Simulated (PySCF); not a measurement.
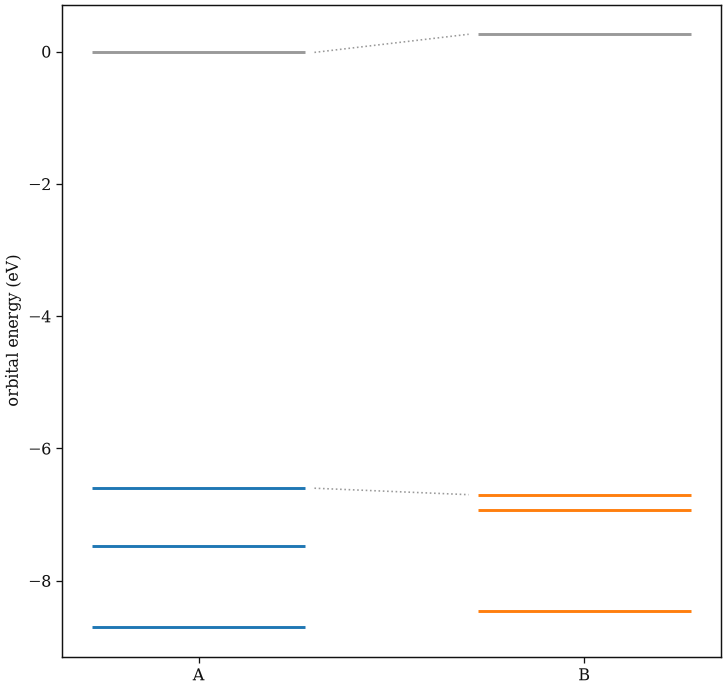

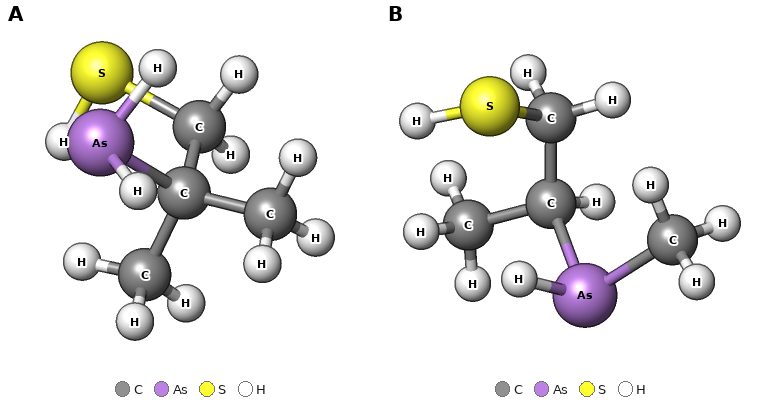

Related molecules: A is C₄H₁₁AsS, SMILES CC(C)([AsH2])CS; B is C₄H₁₁AsS, SMILES C[AsH][C@@H](C)CS. Frontier orbital energies, PBE0/def2-SVPD, PySCF 2.14.0, at a GFN2-xTB geometry (no frequency check); drawn are at most three filled levels and, in grey, the LUMO with any level within 0.03 eV of it; dotted lines join the HOMOs and the LUMOs.

### What does the change do to the frontier levels?

From A to B the HOMO falls by 0.10 eV and the LUMO rises by 0.27 eV, so the separation goes from 6.59 to 6.96 eV.

Caveats, for all or some of the runs: empty levels above zero depend strongly on the basis; one conformer of a flexible molecule; the tight-binding geometry is rougher than a DFT one and adds to the error.

Of two timed runs behind this (TDDFT PBE0/def2-SVPD; inputs of 17 atoms), the shorter took 60 s of wall time and the longer 75 s, on one thread of Arm Neoverse V2. The hosts were shared with other jobs, which can slow a run.
